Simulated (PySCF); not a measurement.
**C4H8BNSi (SMILES C=CB(N)C#C[SiH3]): density, localisation and related maps**

Input file:

```
{"job": {"kind": "uv", "xc": "CAM-B3LYP", "basis": "def2-SVPD", "nstates": 8, "ntriplets": 3}, "charge": 0, "multiplicity": 1}
C     -3.179102     0.131083    -0.122367
C     -1.932777     0.399688    -0.492344
B     -0.716086    -0.580821    -0.355109
N     -0.905510    -1.954451    -0.301185
C      0.697385    -0.019896    -0.280114
C      1.815537     0.445069    -0.217635
Si     3.512179     1.159794    -0.117614
H     -3.985751     0.842890    -0.217807
H     -3.453210    -0.817561     0.314955
H     -1.735388     1.386441    -0.899064
H     -0.154458    -2.616955    -0.207955
H     -1.812589    -2.385514    -0.355825
H      4.283681     0.398839     0.872640
H      4.142772     1.053883    -1.437943
H      3.418902     2.565501     0.289799
```

Command:

```sh
OMP_NUM_THREADS=1 python probes_run.py task.json out
```

Geometry: GFN2-xTB.

These are results of CAM-B3LYP/def2-SVPD, SCF density, gas phase (PySCF 2.14.0), not measurements.

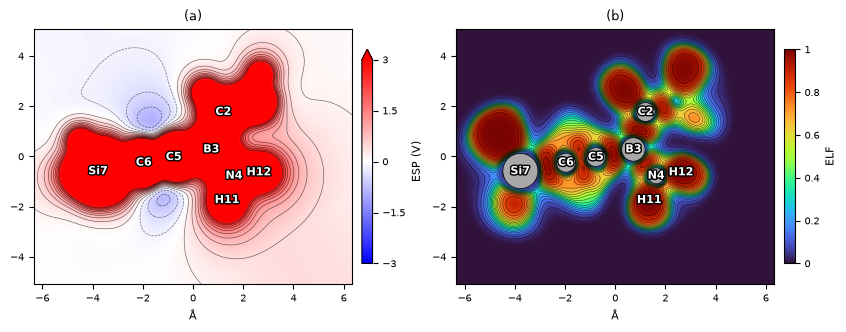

Figure 1. (a) electrostatic potential; (b) ELF on the plane of atoms H11, N4 and H12. Grey discs cover the atomic cores in the ELF map.

Q: Read the bonding off the picture.

A: Atoms in the plane: C, B, N, Si and H.
C–C (1.21 Å): the ELF peaks at about 0.85 between the atoms (a multiple bond).
B–N (1.39 Å): the ELF peaks at about 0.95 between the atoms (a short, strongly polar bond).
C–B (1.52 Å): the ELF peaks at about 1 between the atoms (localised, covalent bonding).
C–Si (1.84 Å): the ELF peaks at about 1 between the atoms (a covalent bond).
N–H (1.01 Å): the ELF climbs to about 1 towards the hydrogen, as it does in any bond to H: an ordinary covalent bond to hydrogen.
In this plane, outside the dense part of the molecule, the potential is most negative (−0.9 V) near C6.

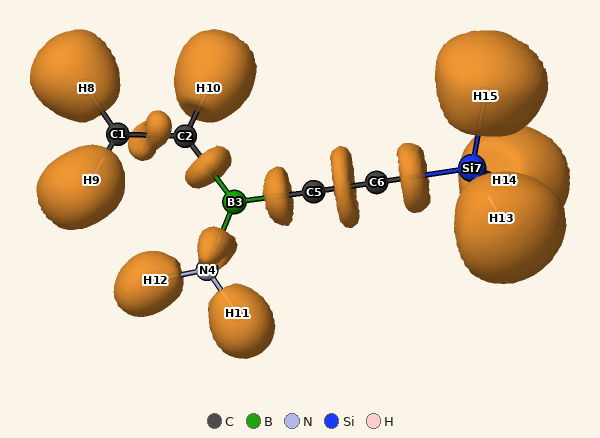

Figure 2. Isosurface of the electron localisation function at 0.85 (orange), seen across its widest extent. Core shells and regions of very low density are left out.

Q: What do the ELF domains correspond to?

A: The surface consists of two regions between bonded B–C atoms (shared pairs), one region between bonded B–N atoms (shared pairs), two regions between bonded C–C atoms (shared pairs), one region between bonded C–Si atoms (shared pairs) and eight regions around hydrogen nuclei.

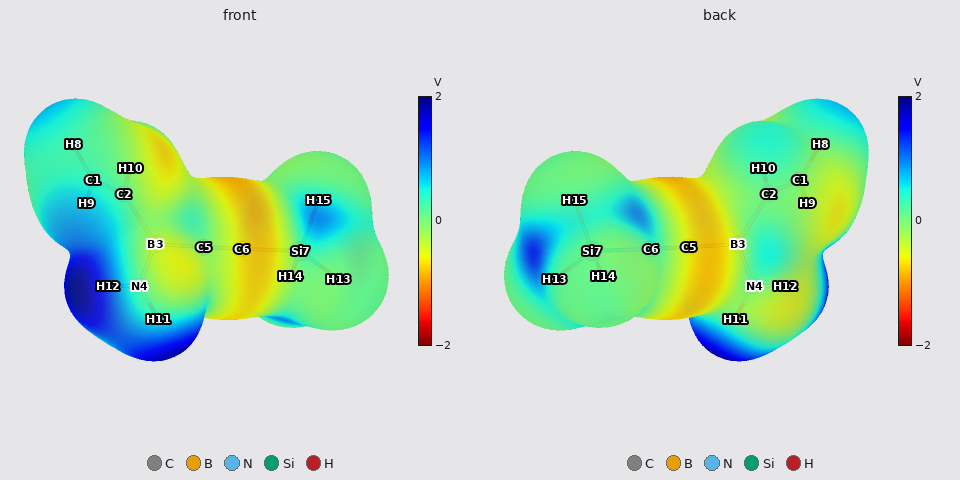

Figure 3. The molecular electrostatic potential painted on the density surface at 0.002 e/bohr³, seen from the front and from behind; the colour scale runs from red (negative) to blue (positive).

Q: Which sites attract a positive test charge, and which a negative one?

A: A positive charge is drawn to the negative regions and a negative charge to the positive ones. The most negative region (about −0.9 V) lies over C5 and C6, the most positive (about +1.9 V) over H11 and H12.

Q: What dipole moment does the calculation give?

A: Its dipole moment is 1.61 D.

Time and hardware: the TDDFT CAM-B3LYP/def2-SVPD run behind this (15 atoms in its input) took 41 s on one thread of Arm Neoverse V2, with a peak memory of 0.94 GiB. The host was shared with other jobs.
